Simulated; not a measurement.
# MoO3 (molybdenum trioxide): PBE/def2-SVPD (core potential)

Aim: the energy change on altering one bond length of MoO3 (molybdenum trioxide) at PBE/def2-SVPD (core potential), from 2 runs. 

The results are computed with an electronic-structure code.

3 further runs of the same task are left out: 2 that didn't finish, 1 set aside as unsound or not needed.

## (1) The system as given

MoO3: 4 atoms, total charge 0, spin state singlet. As SMILES, `[O]=[Mo](=[O])=[O]`. The shape is that of a PBE0-D4/def2-TZVP optimisation.

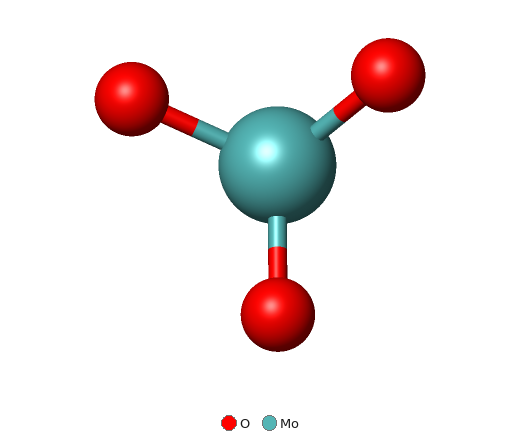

The structure, seen from a chosen angle (oxygen red, molybdenum teal).

## (2) A single-point energy at PBE/def2-SVPD (core potential)

Input file input.yaml:

```yaml
crystal:
  periodic: [false, false, false]
  atoms:
    - {symbol: O, position_ang: [-0.968000, -0.149800, 1.262500]}
    - {symbol: Mo, position_ang: [-0.138100, -0.336500, -0.200300]}
    - {symbol: O, position_ang: [1.507000, -0.607600, 0.088800]}
    - {symbol: O, position_ang: [-0.345200, 1.033600, -1.171400]}
basis:
  gaussian: {orbitals: def2-SVPD}
hamiltonian: {xc: {name: PBE}}
accuracy: high
output: {orbitals: {seedname: orbitals}}
```

Launch:

```bash
$ dft run input.yaml --threads 1 --pin off --max-ram 3480MiB --events-out events.jsonl --progress --plain --runs-dir runs
```

Log:

```text
Warning: RAYON_NUM_THREADS=1 ignored (pool sized by the plan → 1); use --threads N
Functional definition: PBE
  name "PBE"
  parameter kappa = 0.804
  parameter beta = 0.06672455060314922
  exchange = pbe_x(kappa = kappa, mu = beta*pi^2/3)
  correlation = pbe_c(beta = beta)
2048 factors; integrals over basis functions are off by at most 2.4e-9 eV
mean field evaluation 1: about -7962.1443 eV, gradient 1.2e2 eV
mean field evaluation 2: about -7588.6745 eV, gradient 3.8e2 eV
mean field evaluation 4: about -7987.8357 eV, gradient 2.8e1 eV
mean field evaluation 8: about -7989.5217 eV, gradient 1.0e0 eV
mean field evaluation 16: about -7989.5235 eV, gradient 7.1e-5 eV
mean field -7989.52354682 eV, -293.6095748522 hartree, gradient 1.5e-8 eV, S^2 0.000000; 0 other end points of the search recorded, 0 dependent functions left out
reference -7989.52355025 eV, -293.6095749783 hartree; 19, 19 occupied and 84, 84 virtual orbitals, 2048 factors
Total energy: -7989.52355025 eV, -293.6095749783 hartree
```

Run time: 8.4 s. Hardware: 1 thread of Arm Neoverse V1, shared host; peak memory 0.27 GiB.

## (3) The distorted shape

Input file job.yaml:

```yaml
crystal:
  periodic: [false, false, false]
  atoms:
    - symbol: O
      position_ang: [-2.284080, 0.067080, 1.031220]
    - symbol: Mo
      position_ang: [-1.454180, -0.119620, -0.431580]
    - symbol: O
      position_ang: [1.507000, -0.607600, 0.088800]
    - symbol: O
      position_ang: [-1.661280, 1.250480, -1.402680]
basis:
  gaussian: {orbitals: def2-SVPD}
output: {orbitals: {seedname: orbitals}}
accuracy: high
hamiltonian: {xc: {name: PBE}}
```

Launch:

```bash
$ dft run job.yaml --threads 1 --pin off --max-ram 3480MiB --events-out events.jsonl --progress --plain --runs-dir runs
```

Log:

```text
Warning: RAYON_NUM_THREADS=1 ignored (pool sized by the plan → 1); use --threads N
[... 6 set-up lines as earlier in the session ...]
2038 factors; integrals over basis functions are off by at most 2.9e-9 eV
mean field evaluation 1: about -7928.5454 eV, gradient 1.5e2 eV
mean field evaluation 2: about -7255.5434 eV, gradient 3.6e2 eV
mean field evaluation 4: about -7526.3908 eV, gradient 2.9e2 eV
mean field evaluation 8: about -7965.6463 eV, gradient 6.9e1 eV
mean field evaluation 16: about -7983.1735 eV, gradient 4.1e0 eV
mean field evaluation 32: about -7983.2149 eV, gradient 1.6e-8 eV
mean field evaluation 64: about -7983.2149 eV, gradient 9.7e-2 eV
mean field evaluation 96: about -7982.9051 eV, gradient 1.1e1 eV
mean field evaluation 128: about -7983.2106 eV, gradient 4.1e-1 eV
mean field evaluation 160: about -7982.9274 eV, gradient 2.7e0 eV
mean field -7983.21492419 eV, -293.3777372466 hartree, gradient 1.6e-8 eV, S^2 0.000000; 6 other end points of the search recorded, 0 dependent functions left out
reference -7983.21492775 eV, -293.3777373775 hartree; 19, 19 occupied and 84, 84 virtual orbitals, 2038 factors
Total energy: -7983.21492775 eV, -293.3777373775 hartree
```

Wall time 38 s (1 thread of Arm Neoverse V1, shared host); peak memory 0.28 GiB.

## (4) Results

At PBE/def2-SVPD (core potential):

| quantity | value |
| --- | --- |
| first shape: total energy | -293.60957 Eh |
| first shape: HOMO energy | -7.58 eV |
| first shape: LUMO energy | -5.50 eV |
| first shape: HOMO–LUMO gap | 2.08 eV |
| distorted shape: total energy | -293.37774 Eh |
| energy change with the Mo2–O3 bond stretched from 1.692 to 3.046 Å | 6.309 eV |

**Reading.** With the Mo2–O3 bond stretched from 1.692 to 3.046 Å the energy rises by 6.31 eV (609 kJ/mol). The first shape isn't relaxed at this level, so the change isn't measured from a minimum. A restricted reference can't describe the breaking bond well at this length.
